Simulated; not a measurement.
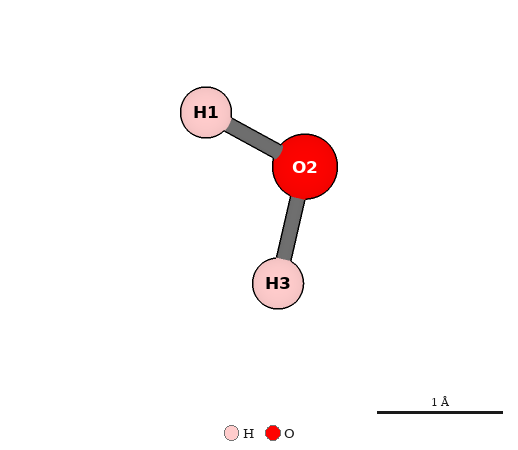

The view is orthographic, and the bar gives the scale. The computed structure is the end point of a PBE0-D4/def2-TZVP optimisation.

Reconstruct the coordinates (Å) as seen: x to the right, y up, z towards the viewer, origin at the mean of the atomic positions.

```xyz
3
H2O
H   -0.46   0.60   0.22
O    0.34   0.17  -0.10
H    0.12  -0.77  -0.12
```

Timing: the PBE0-D4/def2-TZVP relaxation behind this (3 atoms in its input) needed 0.91 s on 4 threads of AMD EPYC 7R13. The host was shared with other jobs. The program was a development build.
